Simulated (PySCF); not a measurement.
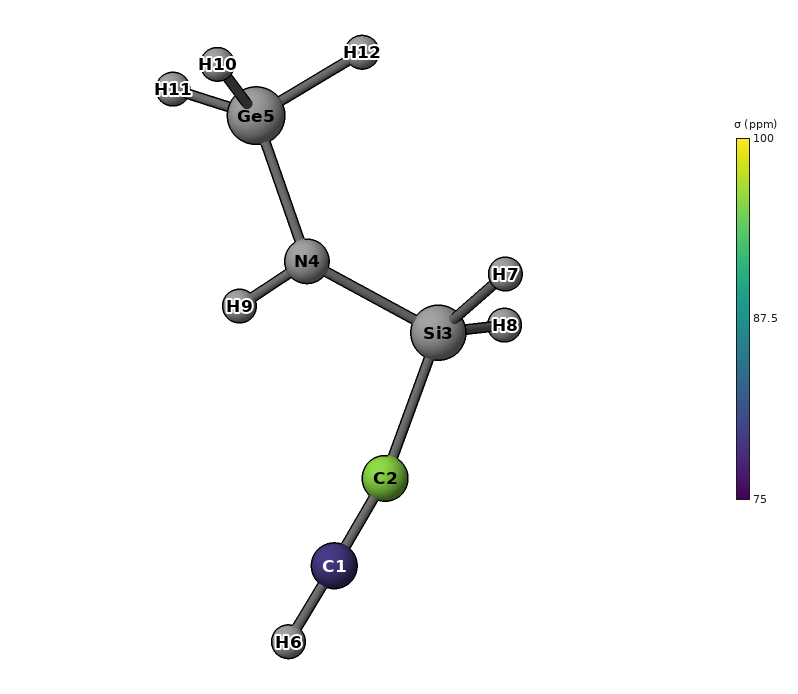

Atoms are coloured by their isotropic NMR shieldings (C only, the others grey). Geometry: a frame of a GFN2-xTB molecular-dynamics simulation, not a minimum. Properties computed with GIAO PBE0/pcSseg-1 NMR shielding, non-relativistic, gas phase (PySCF 2.14.0).

List the isotropic NMR shieldings of the C atoms.

```json
{"atom": "C1", "σ (ppm)": "79.3"}
{"atom": "C2", "σ (ppm)": "95.7"}
```

Run time: the PBE0/pcSseg-1 NMR shielding run behind this (12 atoms in its input) took 38 s of wall time on one thread (processor not recorded).
